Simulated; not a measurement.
# Puckered GeS monolayer in a perpendicular field

Aim: how the puckered GeS monolayer screens a field along its normal, and what the field does to its bands. A positive field points along +c.

Program: an electronic-structure code. Level of theory: plane-wave DFT, PBE-D3(BJ), built-in PAW (set soft_1); PAW set soft_1. Results are calculated unless marked as measured.

## 1. Starting point

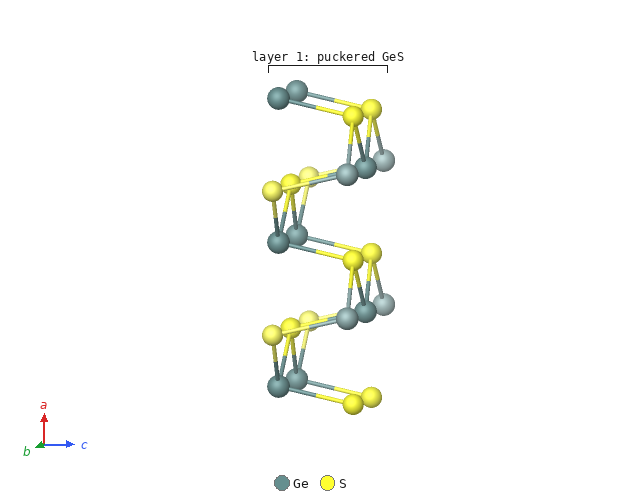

Start, viewed from the side, with the c axis across the page; germanium teal, sulfur yellow. 2×1×1 cells are drawn. Some periodic images of atoms are drawn too.

The cell holds 4 atoms: 2 Ge and 2 S. Cell: a = 4.470 Å, b = 3.670 Å, c = 35.840 Å, α = 90.0°, β = 90.0°, γ = 90.0°. Vacuum lies along c.

Coordinates:

```cif
data_structure
_symmetry_space_group_name_H-M 'P 1'
_symmetry_Int_Tables_number 1
_cell_length_a 4.4700
_cell_length_b 3.6700
_cell_length_c 35.8400
_cell_angle_alpha 90.000
_cell_angle_beta 90.000
_cell_angle_gamma 90.000
_cell_volume 587.95
loop_
_atom_site_label
_atom_site_type_symbol
_atom_site_fract_x
_atom_site_fract_y
_atom_site_fract_z
_atom_site_occupancy
Ge1 Ge 0.06000 0.00000 0.46596 1
S2 S 0.44000 0.50000 0.46875 1
S3 S 0.94000 0.00000 0.53125 1
Ge4 Ge 0.56000 0.50000 0.53404 1
```

## 2. Relaxation

The starting cell is a guess, so the in-plane lattice and the atoms are relaxed first, with the slab cut off from its images along the normal.

input.yaml

```yaml
crystal:
  lattice:
    - [4.47, 0.0, 0.0]
    - [0.0, 3.67, 0.0]
    - [0.0, 0.0, 35.8400000019]
  atoms:
    - { symbol: Ge, position: [0.06, 0.0, 0.4659598214] }
    - { symbol: S, position: [0.44, 0.5, 0.46875] }
    - { symbol: S, position: [0.94, 0.0, 0.53125] }
    - { symbol: Ge, position: [0.56, 0.5, 0.5340401786] }
  periodic: [true, true, false]
kpoints:
  mp_grid: { grid: [8, 8, 1] }
hamiltonian:
  xc: pbe
  dispersion: d3bj
  pseudopotentials: { kind: paw, paw: { folder: soft_1 } }
scf:
  occupations: { method: fermi_dirac, width: 0.05 }
  convergence: { dr2_threshold: 1.0e-09 }
relax:
  f_tol: 0.004
  max_steps: 90
  cell: {}
output:
  write_potential: true
  write_density: true
  volumetric_format: npy
```

Started as:

```bash
dft run input.yaml --threads 2 --pin off --max-ram 3072MiB --backend cpu --events-out ev --progress --plain --runs-dir out
```

Numbers of over 12 decimals in the logs are rounded to 6 here.

Output:

```text
Warning: relax.cell: scf.convergence.dr2_threshold = 1e-9 eV is looser than the 2.58475408558e-10 eV advised for a relaxation that steers and ends on the stress (1e-10 eV for each atom of the cell: 4, times the square of relax.cell.stress_2d_tol = 0.05 N/m over 12.4 Å (the atoms' height at the walk's start and 5 Å past either face), 4.019e-2 GPa, over a crystal's default 0.05). What an SCF threshold leaves in a stress goes as its square root, and in the free energy as the threshold itself, and one threshold admits the most on a small cell: [figures from the program's tests cut] Set scf.convergence.dr2_threshold to 2.58475408558e-10 eV or tighter. [rest of the remark cut]
Engine: dft, aarch64-unknown-linux-gnu
Pseudopotentials: kind: paw
Pseudopotential: Ge, paw, valence charge 14, recommended cutoff 420 eV (normal), soft_1/Ge.paw
Pseudopotential: S, paw, valence charge 6, recommended cutoff 420 eV (normal), soft_1/S.paw
Functional definition: PBE
  parameter kappa = 0.804
  parameter beta = 0.066725
  exchange = pbe_x(kappa = kappa, mu = beta*pi^2/3)
  correlation = pbe_c(beta = beta)
Crystal: 4 atoms, lattice volume = 587.952 Å³
Basis set: ecut = 420 eV, 11525 PW (Γ), exchange–correlation on 60×50×480 points (8 copies of the dense FFT grid, shifted against one another)
Bands: 24, of which v1, the nominal top of the filled ones, is band 20 counted from 1 (19 counted from 0)
Symmetry: 4 space group operations
Space group: Pmn21 (ITA 31), of the structure as read, at distance tolerance 8.4e-5 Å
k-points: 25 of 64 (time reversal used)
Non-local potential: Ge, projectors of the file, l = 0: 2, l = 1: 2, l = 2: 3, l = 3: 1
Non-local potential: S, projectors of the file, l = 0: 2, l = 1: 2, l = 2: 1
PAW form: soft (Blöchl's): semilocal exchange-correlation on the pseudo side does not see the compensation charge
PAW one-centre angular grid: Ge, 590 points (default); XC on 64 Gauss nodes
PAW one-centre angular grid: S, 110 points (default); XC on 64 Gauss nodes
Initial density: superposition of atomic densities (neutral atoms: chi_scale 0, normalization atom)
Initial wavefunctions: pseudopotential atomic-orbital guess
Functional: x = pbe(κ = 0.804, μ = 0.219515), c = pbe(β = 0.066725)
SCF iter   1: F=—  HF=-10396.389765 eV  |F-HF|=—  |Δ(HF+E_count)|=         —  Δρ=1.42e-2  dr2=1.98e0  ethr=3.10e-3  ⟨swp⟩=11.6  Hψ=3836  notcnv=0
preconditioner: auto → Resta (q_TF=auto, 1.743 Å⁻¹)  ε∞=1.6  [insulator: Δε(μ)=1.902 eV  Ē_g=8.896 eV  σ=0.050 eV  W_gap=1.00  n_scr=46 (ndim 8)  ℏωp=6.8 eV  f_vac=0.801  D(μ)=0.00/eV (n_scr^D=0)  ε∞_Penn≈1.6  vacuum switching on, ρ_ref=5.7e-3 e/Å³]
SCF iter   2: F=—  HF=-10395.920953 eV  |F-HF|=—  |Δ(HF+E_count)|=   4.69e-1  Δρ=6.76e-3  dr2=2.28e-1  ethr=3.10e-3  ⟨swp⟩=3.8  Hψ=1299  notcnv=0
SCF iter   3: F=—  HF=-10395.886281 eV  |F-HF|=—  |Δ(HF+E_count)|=   3.47e-2  Δρ=3.13e-3  dr2=4.50e-2  ethr=5.70e-4  ⟨swp⟩=3.4  Hψ=1189  notcnv=0
SCF iter   4: F=—  HF=-10395.885732 eV  |F-HF|=—  |Δ(HF+E_count)|=   5.49e-4  Δρ=1.09e-3  dr2=5.21e-3  ethr=1.12e-4  ⟨swp⟩=2.2  Hψ=881  notcnv=0
SCF iter   5: F=—  HF=-10395.886093 eV  |F-HF|=—  |Δ(HF+E_count)|=   3.61e-4  Δρ=2.28e-4  dr2=2.14e-4  ethr=1.30e-5  ⟨swp⟩=2.8  Hψ=1192  notcnv=0
SCF iter   6: F=—  HF=-10395.886118 eV  |F-HF|=—  |Δ(HF+E_count)|=   2.44e-5  Δρ=4.60e-5  dr2=1.10e-5  ethr=5.36e-7  ⟨swp⟩=3.0  Hψ=975  notcnv=0
SCF iter   7: F=—  HF=-10395.886117 eV  |F-HF|=—  |Δ(HF+E_count)|=   5.32e-7  Δρ=1.20e-5  dr2=7.43e-7  ethr=2.75e-8  ⟨swp⟩=3.4  Hψ=1245  notcnv=0
SCF iter   8: F=—  HF=-10395.886069 eV  |F-HF|=—  |Δ(HF+E_count)|=   4.85e-5  Δρ=5.37e-6  dr2=9.46e-8  ethr=1.86e-9  ⟨swp⟩=2.3  Hψ=1150  notcnv=0
SCF iter   9: F=—  HF=-10395.886069 eV  |F-HF|=—  |Δ(HF+E_count)|=   7.95e-9  Δρ=2.32e-6  dr2=2.06e-8  ethr=2.36e-10  ⟨swp⟩=3.5  Hψ=1346  notcnv=0
SCF iter  10: F=—  HF=-10395.886069 eV  |F-HF|=—  |Δ(HF+E_count)|=   3.16e-9  Δρ=7.60e-7  dr2=1.75e-9  ethr=5.16e-11  ⟨swp⟩=2.0  Hψ=1142  notcnv=0
SCF iter  11: F=-10395.886069 eV  HF=-10395.886069 eV  |F-HF|=7.97e-10  |Δ(HF+E_count)|=  9.09e-12  Δρ=1.33e-7  dr2=6.76e-11  ethr=2.50e-12  ⟨swp⟩=11.5  Hψ=4485  notcnv=0
SCF 1 converged in 11 iterations: F = -10395.886069 eV  dr2 = 6.76e-11
  greatest PAW one-centre occupation: 0.998 electrons in one spin orbital (limit 2), on the Ge atom at site 0 (counted from 0), in its partial waves of l = 2
relax step   1: F+E_penalty+E_count = -10395.88606863 eV  Δ(F+E_penalty+E_count) = +0.000e0 eV  max|allowed force component| = 1.393e-1 eV/Å  Δτ_max = 0.0000 Å  P = -1.096 N/m  Ω = 587.952 Å³  fix = [c, alpha, beta]  reactions: c +0.000 N/m  (11 SCF iters, accepted)
Crystal: 4 atoms, lattice volume = 577.963 Å³
Basis set: ecut = 420 eV, 11313 PW (Γ), exchange–correlation on 60×50×480 points (8 copies of the dense FFT grid, shifted against one another)
Initial density: handed on by an earlier stage of this run
Initial wavefunctions: those handed on with the density
iter 1 solved again at ethr=1.11e-5 eV; its pass at ethr=3.10e-3 eV (dr2=4.43e-3 eV) is discarded
SCF iter   1: F=—  HF=-10395.909347 eV  |F-HF|=—  |Δ(HF+E_count)|=         —  Δρ=1.08e-3  dr2=4.51e-3  ethr=1.11e-5  ⟨swp⟩=2.6  Hψ=4594  notcnv=0
preconditioner: auto → Resta (q_TF=auto, 1.748 Å⁻¹)  ε∞=1.6  [insulator: Δε(μ)=1.550 eV  Ē_g=8.628 eV  σ=0.050 eV  W_gap=1.00  n_scr=46 (ndim 8)  ℏωp=6.9 eV  f_vac=0.812  D(μ)=0.00/eV (n_scr^D=0)  ε∞_Penn≈1.6  vacuum switching on, ρ_ref=5.4e-3 e/Å³]
SCF iter   2: F=—  HF=-10395.908854 eV  |F-HF|=—  |Δ(HF+E_count)|=   4.93e-4  Δρ=5.83e-4  dr2=9.07e-4  ethr=1.11e-5  ⟨swp⟩=2.0  Hψ=770  notcnv=0
SCF iter   3: F=—  HF=-10395.908901 eV  |F-HF|=—  |Δ(HF+E_count)|=   4.70e-5  Δρ=1.48e-4  dr2=1.48e-4  ethr=2.27e-6  ⟨swp⟩=2.1  Hψ=786  notcnv=0
SCF iter   4: F=—  HF=-10395.908894 eV  |F-HF|=—  |Δ(HF+E_count)|=   7.91e-6  Δρ=3.87e-5  dr2=6.89e-6  ethr=3.71e-7  ⟨swp⟩=3.1  Hψ=1187  notcnv=0
SCF iter   5: F=—  HF=-10395.908895 eV  |F-HF|=—  |Δ(HF+E_count)|=   1.39e-6  Δρ=1.53e-5  dr2=7.75e-7  ethr=1.72e-8  ⟨swp⟩=3.7  Hψ=1275  notcnv=0
SCF iter   6: F=—  HF=-10395.908846 eV  |F-HF|=—  |Δ(HF+E_count)|=   4.89e-5  Δρ=3.37e-6  dr2=5.88e-8  ethr=1.94e-9  ⟨swp⟩=2.4  Hψ=1123  notcnv=0
SCF iter   7: F=—  HF=-10395.908846 eV  |F-HF|=—  |Δ(HF+E_count)|=   3.06e-8  Δρ=1.16e-6  dr2=5.50e-9  ethr=1.47e-10  ⟨swp⟩=3.0  Hψ=1266  notcnv=0
SCF iter   8: F=-10395.908846 eV  HF=-10395.908846 eV  |F-HF|=5.80e-10  |Δ(HF+E_count)|=   1.25e-9  Δρ=4.13e-7  dr2=5.81e-10  ethr=2.50e-12  ⟨swp⟩=11.9  Hψ=4728  notcnv=0
SCF 2 converged in 8 iterations: F = -10395.908846 eV  dr2 = 5.81e-10
[...]
preconditioner: auto → Resta (q_TF=auto, 1.753 Å⁻¹)  ε∞=1.6  [insulator: Δε(μ)=1.601 eV  Ē_g=8.687 eV  σ=0.050 eV  W_gap=1.00  n_scr=46 (ndim 8)  ℏωp=7.0 eV  f_vac=0.811  D(μ)=0.00/eV (n_scr^D=0)  ε∞_Penn≈1.6  vacuum switching on, ρ_ref=5.5e-3 e/Å³]
SCF iter   2: F=—  HF=-10395.916817 eV  |F-HF|=—  |Δ(HF+E_count)|=   1.65e-4  Δρ=3.66e-4  dr2=3.95e-4  ethr=4.39e-6  ⟨swp⟩=2.0  Hψ=747  notcnv=0
SCF iter   3: F=—  HF=-10395.916865 eV  |F-HF|=—  |Δ(HF+E_count)|=   4.83e-5  Δρ=7.43e-5  dr2=7.91e-5  ethr=9.87e-7  ⟨swp⟩=2.4  Hψ=868  notcnv=0
SCF iter   4: F=—  HF=-10395.916890 eV  |F-HF|=—  |Δ(HF+E_count)|=   2.46e-5  Δρ=2.35e-5  dr2=3.21e-6  ethr=1.98e-7  ⟨swp⟩=3.1  Hψ=980  notcnv=0
SCF iter   5: F=—  HF=-10395.916840 eV  |F-HF|=—  |Δ(HF+E_count)|=   4.99e-5  Δρ=7.68e-6  dr2=4.78e-7  ethr=8.03e-9  ⟨swp⟩=3.5  Hψ=1280  notcnv=0
SCF iter   6: F=—  HF=-10395.916840 eV  |F-HF|=—  |Δ(HF+E_count)|=   4.21e-8  Δρ=1.98e-6  dr2=1.52e-8  ethr=1.19e-9  ⟨swp⟩=3.6  Hψ=1254  notcnv=0
SCF iter   7: F=-10395.916840 eV  HF=-10395.916840 eV  |F-HF|=9.64e-10  |Δ(HF+E_count)|=   1.08e-8  Δρ=5.09e-7  dr2=9.49e-10  ethr=2.50e-12  ⟨swp⟩=11.0  Hψ=5805  notcnv=0
SCF 3 converged in 7 iterations: F = -10395.916840 eV  dr2 = 9.49e-10
relax step   3: F+E_penalty+E_count = -10395.91683984 eV  Δ(F+E_penalty+E_count) = -7.994e-3 eV  max|allowed force component| = 3.711e-2 eV/Å  Δτ_max = 0.0258 Å  P = +0.126 N/m  Ω = 568.543 Å³  energy of the carried Pulay correction = +4.217e-4 eV  fix = [c, alpha, beta]  reactions: c +0.000 N/m  (7 SCF iters, accepted)
[...]
relax step   4: F+E_penalty+E_count = -10395.91727602 eV  Δ(F+E_penalty+E_count) = -4.362e-4 eV  max|allowed force component| = 2.943e-2 eV/Å  Δτ_max = 0.0105 Å  P = +0.005 N/m  Ω = 568.064 Å³  energy of the carried Pulay correction = +4.322e-4 eV  fix = [c, alpha, beta]  reactions: c +0.000 N/m  (7 SCF iters, accepted)
[...]
relax step   5: F+E_penalty+E_count = -10395.91818954 eV  Δ(F+E_penalty+E_count) = -9.135e-4 eV  max|allowed force component| = 1.015e-2 eV/Å  Δτ_max = 0.0074 Å  P = -0.016 N/m  Ω = 567.738 Å³  energy of the carried Pulay correction = +4.395e-4 eV  fix = [c, alpha, beta]  reactions: c +0.000 N/m  (7 SCF iters, accepted)
[...]
relax step   6: F+E_penalty+E_count = -10395.91846714 eV  Δ(F+E_penalty+E_count) = -2.776e-4 eV  max|allowed force component| = 4.933e-3 eV/Å  Δτ_max = 0.0090 Å  P = +0.029 N/m  Ω = 566.233 Å³  energy of the carried Pulay correction = +4.728e-4 eV  fix = [c, alpha, beta]  reactions: c +0.000 N/m  (7 SCF iters, accepted)
[...]
relax step   7: F+E_penalty+E_count = -10395.91856501 eV  Δ(F+E_penalty+E_count) = -9.787e-5 eV  max|allowed force component| = 3.194e-3 eV/Å  Δτ_max = 0.0023 Å  P = +0.011 N/m  Ω = 566.052 Å³  energy of the carried Pulay correction = +4.768e-4 eV  fix = [c, alpha, beta]  reactions: c +0.000 N/m  (6 SCF iters, accepted)
Initial wavefunctions: pseudopotential atomic-orbital guess (no wavefunctions were taken with the density)
iter 1 solved again at ethr=8.63e-7 eV; its pass at ethr=3.10e-3 eV (dr2=3.45e-4 eV) is discarded
SCF iter   1: F=—  HF=-10395.918110 eV  |F-HF|=—  |Δ(HF+E_count)|=         —  Δρ=1.36e-5  dr2=2.03e-7  ethr=8.63e-7  ⟨swp⟩=5.1  Hψ=6105  notcnv=0
eigensolver tolerance schedule: the retry pair's looser diagonalisation over-reported the residual by 1700.25 of it (diagonalisation noise at 0.90 of the residual, at the tolerance the schedule requests for it); recorded, not acted on — ethr = c·dr2/N_el stays at c = 1.0e-1
preconditioner: auto → Resta (q_TF=auto, 1.754 Å⁻¹)  ε∞=1.6  [insulator: Δε(μ)=1.591 eV  Ē_g=8.665 eV  σ=0.050 eV  W_gap=1.00  n_scr=52 (ndim 8)  ℏωp=7.0 eV  f_vac=0.812  D(μ)=0.00/eV (n_scr^D=0)  ε∞_Penn≈1.6  vacuum switching on, ρ_ref=5.4e-3 e/Å³]
SCF iter   2: F=—  HF=-10395.918117 eV  |F-HF|=—  |Δ(HF+E_count)|=   7.01e-6  Δρ=7.65e-6  dr2=1.01e-7  ethr=5.07e-10  ⟨swp⟩=5.0  Hψ=1982  notcnv=0
SCF iter   3: F=—  HF=-10395.918149 eV  |F-HF|=—  |Δ(HF+E_count)|=   3.20e-5  Δρ=3.01e-6  dr2=1.80e-8  ethr=2.53e-10  ⟨swp⟩=3.2  Hψ=1168  notcnv=0
SCF iter   4: F=—  HF=-10395.918159 eV  |F-HF|=—  |Δ(HF+E_count)|=   1.03e-5  Δρ=5.25e-7  dr2=1.01e-9  ethr=4.49e-11  ⟨swp⟩=3.2  Hψ=1087  notcnv=0
SCF iter   5: F=-10395.918160 eV  HF=-10395.918160 eV  |F-HF|=2.46e-8  |Δ(HF+E_count)|=   6.86e-7  Δρ=1.33e-7  dr2=1.10e-10  ethr=2.50e-12  ⟨swp⟩=15.5  Hψ=5097  notcnv=0
SCF 8 converged in 5 iterations: F = -10395.918160 eV  dr2 = 1.10e-10
relax step   8: F+E_penalty+E_count = -10395.91815966 eV  Δ(F+E_penalty+E_count) = +4.053e-4 eV  max|allowed force component| = 3.275e-3 eV/Å  Δτ_max = 0.0000 Å  P = +0.010 N/m  Ω = 566.052 Å³  fix = [c, alpha, beta]  reactions: c +0.000 N/m  stress off target by 1.71e-2 N/m on what of the cell is left free  SCF on the basis re-selected at this cell (its energy is not comparable with the rows above)  (5 SCF iters)
basis re-selected at this cell: Δ(F+E_penalty+E_count) = +4.053e-4 eV, ΔP = -0.001 N/m vs the last step (what re-selecting the basis moved, of the pressure what is left beyond the Pulay correction that the steps carried, after the strain that the cell walked since its last selection, with what the two solves' SCF thresholds leave and, on support functions, any second-order correction that the steps lacked; it is no m [...]
SCF converged after 5 iterations
Free energy (F): -10395.918160 eV
Harris-Foulkes:  -10395.918160 eV  (|F-HF|=2.46e-8)
Internal energy: -10395.918160 eV  (E = F + TS)
E sigma→0 (E₀):  -10395.918160 eV
Entropy (-TS):   -0.000000 eV (-0.000 meV/atom)
Fermi energy:    -4.077046 eV
--- Per-component energies (eV) ---
  E_band       = -789.046811
  E_kinetic    = 391.996799
  E_local      = -73155.470384  (includes V_loc(G=0)·N_el)
  E_nonlocal   = 494.196507
  E_hartree    = 36176.714406
  E_xc         = -320.873168
  E_vxc        = -294.377045  (∫ρ·V_xc dr)
  E_paw        = -5230.571352  (= ΣΔE_a)
  E_vpaw       = -578.822364  (= ΣTr[D̂ρ^β])
  E_aug_tail   = 0.000028  (compensation charges beyond the density's cutoff)
  E_ewald      = 31248.970321
  E_disp       = -0.881317  (pairwise vdW)
  E_smearing   = -0.000000  (= −TS)
  E_closure    = -0.000000  (closes the sum)
  Σ components = -10395.918160   (vs F -10395.918160, Δ=0.00e0)
--- Forces (eV/Å), atoms counted from 1 ---
  atom   1  Ge     0.00133967    -0.00000000    -0.00300001
  atom   2  S     -0.00133872     0.00000000    -0.00327545
  atom   3  S     -0.00133872     0.00000000     0.00327545
  atom   4  Ge     0.00133967    -0.00000000     0.00300001
  max |Σ_I F_I| component: 1.91e-6 eV/Å
--- 2D stress c σ (N/m, compression-positive) ---
        0.002205       0.000000       0.000000
        0.000000       0.017132       0.000000
        0.000000       0.000000       0.000000
  P = ½ c Tr σ = 0.0097 N/m
--- Band table (eV; the first three rows and the last of 25) ---
  k-point 0: bands = [... 16 lower, -7.9788, -6.5980, -6.5365, -5.0054, -3.2011, -1.9736, -1.2683, -0.5672]
  k-point 1: bands = [... 16 lower, -8.0637, -6.8141, -6.2586, -5.0928, -3.0748, -1.5799, -1.3904, -0.8061]
  k-point 2: bands = [... 16 lower, -7.8514, -6.8867, -5.9222, -5.3880, -2.6842, -2.6539, -1.4817, -1.1833]
  k-point 24: bands = [... 16 lower, -8.5996, -8.5996, -6.2922, -6.2922, -1.3127, -1.3127, 0.0136, 0.0136]
  the weakly bound empty levels are not read free of the cell's end (no_gap_told)
--- Relaxed structure (7 steps of the walk, 7 accepted, 1 SCFs on fresh bases) ---
  F+E_penalty+E_count = -10395.91815966 eV   max|allowed force component| = 3.275e-3 eV/Å   (the final SCF, on the basis selected at the relaxed cell)
  cell:  # Å, volume = 566.0525 Å³
    - [4.284220, 0.0, 0.0]
    - [0.0, 3.686523, 0.0]
    - [0.0, 0.0, 35.8400000019]
  atoms:
    - { symbol: Ge, position: [0.057786, 0, 0.464335] }
    - { symbol: S, position: [0.442214, 0.5, 0.469921] }
    - { symbol: S, position: [0.942214, 0, 0.530079] }
    - { symbol: Ge, position: [0.557786, 0.5, 0.535665] }
```

Elapsed: 1.7 min, on 2 threads of Arm Neoverse V2, shared host; peak memory 0.75 GiB.

The steps of the relaxation:

```
step  energy less that of the first step (eV)  largest force component (eV/Å)  volume (Å³)
   1                                   0.0000                          0.1393       587.95
   2                                  -0.0228                          0.0978       577.96
   3                                  -0.0308                          0.0371       568.54
   4                                  -0.0312                          0.0294       568.06
   5                                  -0.0321                          0.0102       567.74
   6                                  -0.0324                          0.0049       566.23
   7                                  -0.0325                          0.0032       566.05
  8*                                  -0.0321                          0.0033       566.05
```

Relaxation steps marked * repeat the geometry before them on a plane-wave basis chosen anew for their cell, so energy and pressure can jump there.

Forces are held to the 4 operations that the run works with; a distortion that breaks them can't arise in this run.

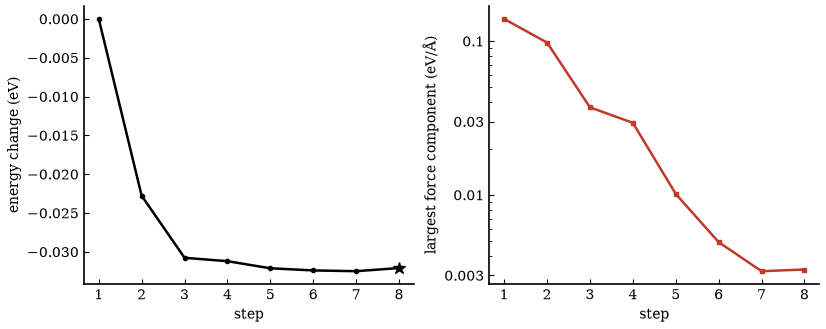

Energy and largest force along the relaxation. Stars mark steps on a basis chosen anew.

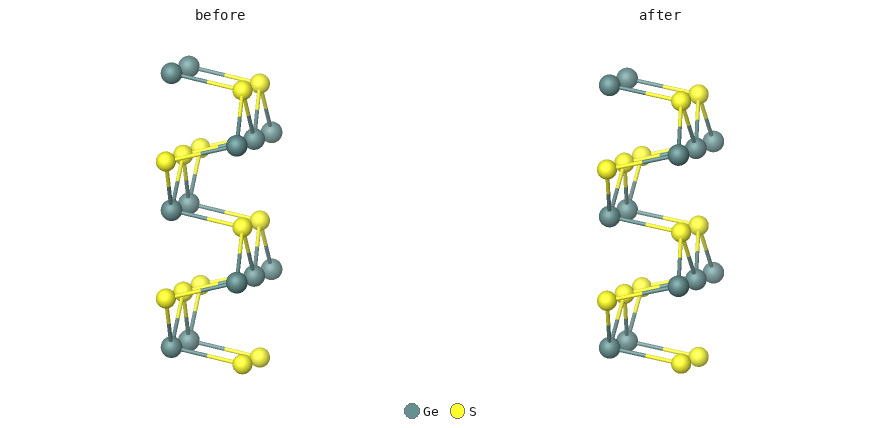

The structure before and after the relaxation, drawn at the same scale.

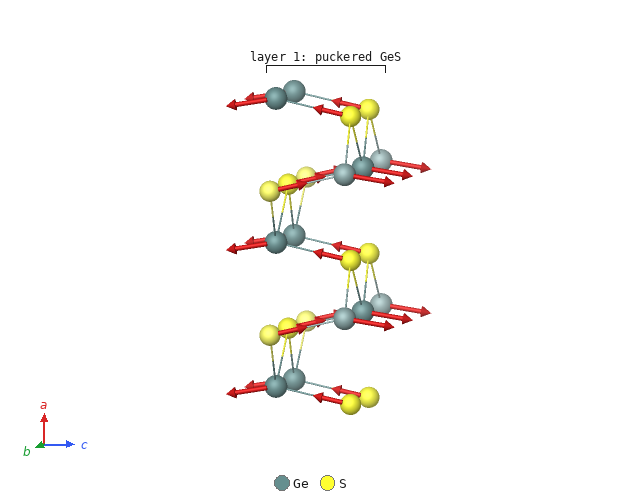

Displacements in the relaxation, exaggerated, measured against the changing cell; the longest in the cell stands for 0.06 Å. 2×1×1 cells are drawn. Some periodic images of atoms are drawn too.

```
cell as run  before  after  change
      a (Å)   4.470  4.284  -4.2 %
      b (Å)   3.670  3.687  +0.5 %
```

The atoms that moved most (Å, along periodic axes as changes of fractional coordinates times the final cell, across vacuum about the mean position):

```
atom      dx     dy      dz  length
 Ge1  -0.009  0.000  -0.058   0.059
 Ge4  -0.009  0.000   0.058   0.059
  S2   0.009  0.000   0.042   0.043
  S3   0.009  0.000  -0.042   0.043
```

Final coordinates:

```xyz
4
Lattice="4.2842 0.0000 0.0000 0.0000 3.6865 0.0000 0.0000 0.0000 35.8400" Properties=species:S:1:pos:R:3
Ge    0.2476    0.0000   16.6418
S     1.8945    1.8433   16.8420
S     4.0367    0.0000   18.9980
Ge    2.3897    1.8433   19.1982
```

The lattice constant a goes from 4.470 to 4.284 Å.

(Continued in part 2 of 2.)

[Logs are printed without paths, hosts, clocks, repeated set-up lines and the standing remarks that a program may print on its own settings, such as how far it seeks lower states.]

[Hosts, paths, dates, database ids (printed as entryN), source tags and the programs' standing remarks are cut or masked in the printed files.]

[Maps of the electrostatic potential energy from the program leave out the sawtooth potential of an applied field or a dipole correction, so their vacuum need not be flat; planar profiles and work functions include it.]
